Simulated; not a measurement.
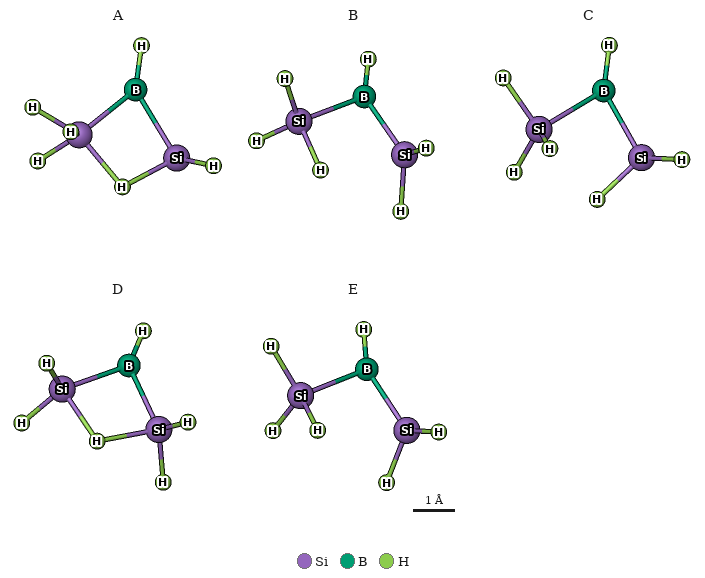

5 geometries from one relaxation of BSi₂H₆ (charge +1), in shuffled order. A ball-and-stick model, seen at a tilt.

It is one of the separated reactants of a reaction.

Computed with RKS PBE-D4/def2-SVP. (force threshold 0.03 eV/Å; at most 250 steps)

### Put them in the order of the run, from the start to the converged end.

A, C, E, B, D. They are steps 0, 4, 8, 12, 18, at +3.533 eV, +1.246 eV, +0.418 eV, +0.273 eV relative to the last. The energy falls by 3.533 eV in 18 geometry steps. Largest force component: 3.1 eV/Å at the start, 0.01 eV/Å at the end. The atom that moves furthest after the best rigid fit is an H atom (1.39 Å). Largest moves by element: H 1.39 Å, Si 0.78 Å, B 0.22 Å. Near-neighbour distances that change, for instance: H–Si 1.689 → 3.498 Å, H–Si 3.466 → 1.709 Å, H–Si 1.478 → 1.709 Å, H–Si 1.689 → 1.497 Å. New bonds form: H–Si (3.47 → 1.71 Å). Bonds break: H–Si (1.69 → 3.50 Å). Among the angles between lasting bonds that change: H–Si–H 80.1° → 118.8°, H–Si–H 62.8° → 96.2°, B–Si–H 89.3° → 120.0°.

Time and hardware: the run behind this (9 atoms in its input) needed 21 s of wall time on 2 threads of Arm Neoverse V2. The command was `dft run in.yaml --threads 2 --pin off --events-out ev --progress --plain --max-ram 4352MiB`. The host was shared, so the time is rough. The program was a development build.
